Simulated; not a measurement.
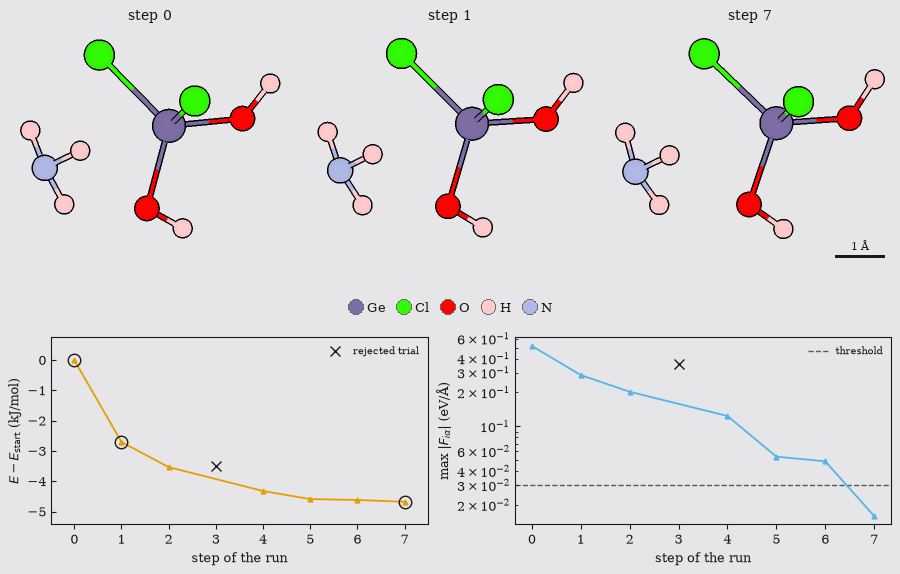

Frames of a relaxation of GeNH5O2Cl2, marked on the history of the run. The picture is a ball-and-stick view, seen at a tilt.

The run was meant to prepare an end point of a later path (reaction) calculation, from a guessed geometry; whether the relaxed structure still is that end point isn't judged here.

The calculation used RKS BLYP-D4/def2-SVP.

The input:
```yaml
crystal:
  periodic: [false, false, false]
  atoms:
    - { symbol: Ge, position_ang: [-0.077124, -0.127995, 0.143498] }
    - { symbol: Cl, position_ang: [-0.167799, -0.42703, 2.334105] }
    - { symbol: Cl, position_ang: [1.942273, -0.544637, -0.574138] }
    - { symbol: O, position_ang: [-0.766785, 1.392721, -0.496564] }
    - { symbol: H, position_ang: [-1.600668, 1.164725, -0.962959] }
    - { symbol: O, position_ang: [-1.18182, -1.342754, -0.573489] }
    - { symbol: H, position_ang: [-1.185332, -2.177505, -0.064741] }
    - { symbol: "N", position_ang: [1.413065, 2.389264, 1.216558] }
    - { symbol: H, position_ang: [2.11672, 1.853413, 0.699366] }
    - { symbol: H, position_ang: [0.632375, 2.61413, 0.591385] }
    - { symbol: H, position_ang: [1.060895, 1.807667, 2.003577] }
basis:
  gaussian: { orbitals: def2-SVP }
hamiltonian:
  xc: blyp
  dispersion: d4
relax:
  f_tol: 0.03
  max_steps: 50
output:
  orbitals: {}
```

Launched with:
```bash
dft run input.yaml --threads 4 --pin off --max-ram 5120MiB --backend cpu --events-out ev --progress --plain --runs-dir out
```

Describe the path.

The atom that moves furthest after the best rigid fit is H11 (0.25 Å). Largest moves by element: H 0.25 Å, N 0.22 Å, Ge 0.17 Å, O 0.16 Å, Cl 0.10 Å. Near-neighbour distances that change, for instance: Ge1–Cl2 2.213 → 2.183 Å, N8–H11 1.040 → 1.029 Å, Ge1–Cl3 2.183 → 2.175 Å, Ge1–O4 1.788 → 1.783 Å. Bond angles that change, for instance: Cl2–Ge1–O4 117.0° → 113.3°, H9–N8–H10 109.3° → 105.8°, Cl3–Ge1–O6 108.0° → 111.2°. After 6 accepted moves (7 points after the start) the energy has fallen by 4.68 kJ/mol. Largest force component: 0.52 eV/Å at the start, 0.016 eV/Å at the end. The line search rejected the trial step at point 3 of the run, counted from 0. From step 0 to 1: H11 moves most (0.19 Å), energy −2.70 kJ/mol. From step 1 to 7: H7 moves most (0.15 Å), energy −1.97 kJ/mol.

The BLYP-D4/def2-SVP relaxation behind this (11 atoms in its input) took 15 s (wall time) on 4 threads of Arm Neoverse V2, with a peak memory of 0.22 GiB. The host was shared, so the time is rough. The program was a development build.
